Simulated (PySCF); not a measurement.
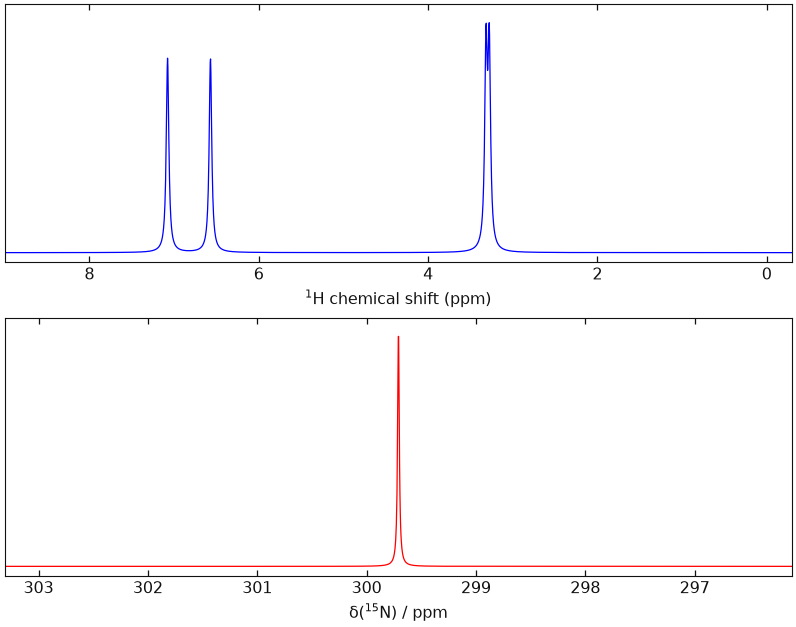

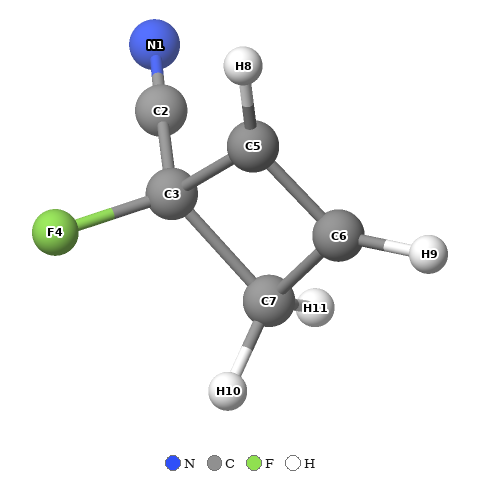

Spectrum and numbered structure of C₅H₄FN, SMILES N#C[C@]1(F)C=CC1. GIAO shifts, PBE0/pcSseg-1 (IEF-PCM tetrahydrofuran) in PySCF, at a PBE0-D3(BJ)/def2-SVP geometry (no frequency check), against TMS for ¹H and NH₃ for ¹⁵N computed at the same level (¹⁵N: a single molecule, while the usual scales start at liquid NH₃ or nitromethane; multiply bonded nitrogen can come out tens of ppm too deshielded). fully decoupled, line heights follow the number of nuclei, widths are arbitrary (no quadrupolar broadening); values of one conformer, averaged over methyl-type rotors and exact or near symmetry.

Assign the ¹H signals to the numbered atoms.

| δ (ppm) | nuclei | atoms |
| --- | --- | --- |
| 7.08 | 1 | H9 |
| 6.57 | 1 | H8 |
| 3.32 | 1 | H11 |
| 3.28 | 1 | H10 |

The order of signals that lie close, as those under 0.08 ppm apart, is within the error of the method.

Where does the ¹⁵N line lie?

At 299.7 ppm (N1).

Timing: the PBE0/pcSseg-1 NMR shielding run behind this (11 atoms in its input) took 8.7 s on one thread of Intel Xeon Platinum 8581C, with a peak memory of 0.75 GiB. The host was shared with other jobs, which can slow a run.
